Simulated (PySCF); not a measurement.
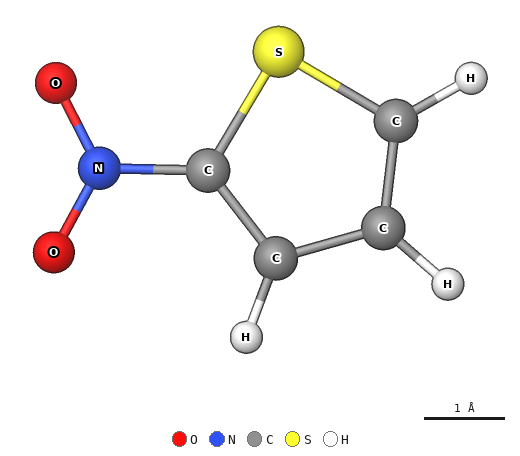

This is the input geometry for a relaxation of C₄H₃NO₂S. The picture is a ball-and-stick view, seen at a tilt.

The start comes from GFN2-xTB. Its atoms were then displaced at random by about 0.01 Å.

Computed with PySCF 2.14.0, density-fitted response routines, PBE0-D3(BJ)/def2-SVP geometry optimisation, gas phase.

```xyz
11

O     2.5868    1.3860   -0.0490
N     2.0755    0.2952   -0.1383
O     2.6824   -0.7333   -0.3076
C     0.7143    0.2078   -0.0380
C    -0.1019   -0.9289   -0.1064
C    -1.4622   -0.6069    0.0448
C    -1.6648    0.7260    0.2122
S    -0.2219    1.6569    0.1932
H     0.3038   -1.9023   -0.2172
H    -2.2479   -1.3457    0.0399
H    -2.6261    1.2194    0.3507
```

Predict the outcome.

After 11 geometry steps the energy has fallen by 3.45 kcal/mol. The atom that moves furthest after the best rigid fit is C4 (0.041 Å). Largest moves by element: C 0.041 Å, H 0.040 Å, N 0.030 Å, O 0.030 Å, S 0.018 Å. Some distances before and after: N2–C4 1.368 → 1.436 Å, C4–C5 1.401 → 1.372 Å, C5–H9 1.060 → 1.089 Å, C4–S8 1.741 → 1.720 Å. Among the angles between lasting bonds that change: N2–C4–C5 128.9° → 126.5°, C5–C4–S8 111.6° → 113.7°.

History of the run:

```tsv
step	E − E(0), kcal/mol
0	0.00
1	-1.49
2	-1.94
3	-2.67
4	-2.63
5	-3.29
6	-3.16
7	-3.40
8	-3.41
9	-3.45
10	-3.45
11	-3.45
```

The structure at the end:

```xyz
11

O     2.6037    1.3904   -0.0443
N     2.1048    0.2874   -0.1413
O     2.7010   -0.7506   -0.3244
C     0.6748    0.2145   -0.0312
C    -0.0916   -0.9217   -0.0905
C    -1.4657   -0.6129    0.0541
C    -1.6842    0.7362    0.2125
S    -0.2387    1.6533    0.1973
H     0.3402   -1.9120   -0.2299
H    -2.2658   -1.3533    0.0411
H    -2.6405    1.2429    0.3408
```

The PBE0-D3(BJ)/def2-SVP geometry optimisation behind this (11 atoms in its input) needed 83 s (wall time) on one thread of Arm Neoverse V1, with a peak memory of 0.51 GiB. The host was shared with other jobs.
